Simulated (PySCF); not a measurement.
**C₃H₆N₂Si (SMILES C=N[SiH2]CC#N): density, localisation and related maps**

| atom | x (Å) | y (Å) | z (Å) |
| --- | --- | --- | --- |
| C | -2.1559 | -0.7221 | 0.3782 |
| N | -1.3064 | -0.1884 | -0.3633 |
| Si | -0.1238 | 1.0457 | -0.2092 |
| C | 1.5156 | 0.1136 | -0.5713 |
| C | 1.8037 | -0.8224 | 0.4642 |
| N | 2.0028 | -1.5655 | 1.3126 |
| H | -2.3417 | -0.4431 | 1.4179 |
| H | -2.7718 | -1.5269 | -0.0159 |
| H | 0.0232 | 1.7717 | 1.0564 |
| H | -0.4156 | 1.9323 | -1.3318 |
| H | 2.3358 | 0.8273 | -0.6468 |
| H | 1.4353 | -0.4228 | -1.5170 |

Geometry: GFN2-xTB.

Level of theory: PySCF 2.14.0, PBE0/pcSseg-1, SCF density, gas phase, non-relativistic.

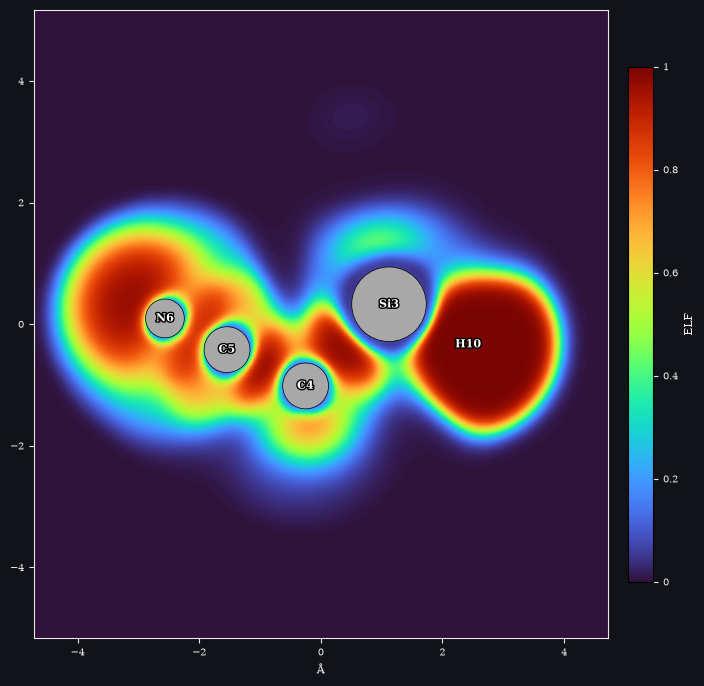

Figure 1. ELF on the plane of atoms C4, Si3 and H10. Grey discs cover the atomic cores.

Q: Describe what can be read from this map.

A: The section cuts through Si, C, N and H sites.
C–N (1.15 Å): the ELF peaks at about 0.85 between the atoms (a short, multiple covalent bond).
C–C (1.43 Å): the ELF peaks at about 0.95 between the atoms, as expected for localised, covalent bonding.
C–Si (1.92 Å): the ELF peaks at about 0.95 between the atoms; localised, covalent bonding.
Si–H (1.46 Å): the ELF climbs to about 1 towards the hydrogen, as it does in any bond to H.
The ELF also peaks beside N6, away from the bonds: lone-pair regions.

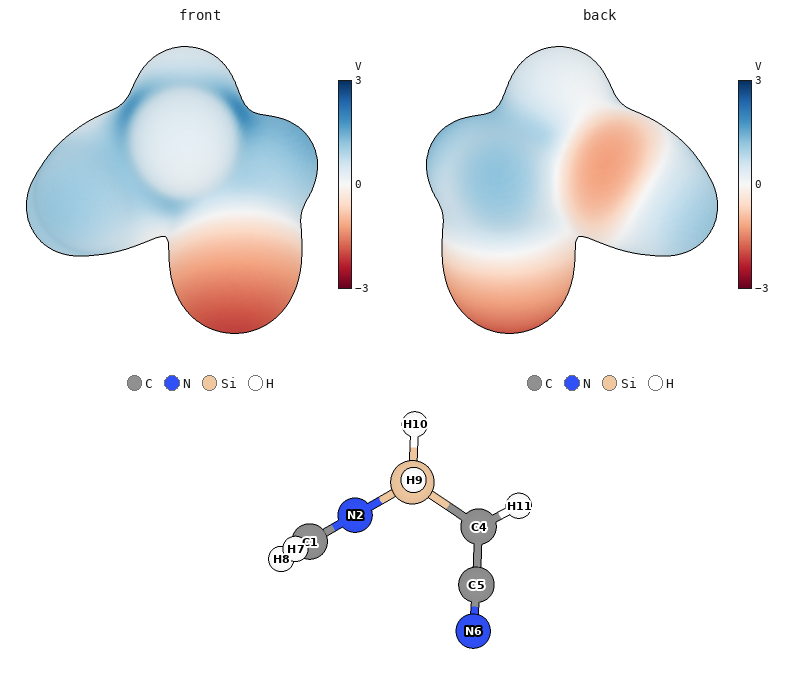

Figure 2. The electrostatic potential painted on the density surface at 0.002 e/bohr³, seen from the front and from behind; the colour scale runs from red (negative) to blue (positive). The bare structure is drawn below in the same view.

Q: Where is the surface potential most negative and most positive?

A: The most negative region (about −2.0 V, or −46 kcal/mol for a unit charge) lies over N6, the most positive (about +1.7 V, or +39 kcal/mol for a unit charge) over Si3. N6 is a likely acceptor of a hydrogen bond.

Q: What dipole moment does the calculation give?

A: Its dipole moment is 3.44 D.

Timing: the PBE0/pcSseg-1 NMR shielding run behind this (12 atoms in its input) took 15 s of wall time on one thread of Arm Neoverse V2, with a peak memory of 0.67 GiB. The host was shared with other jobs.
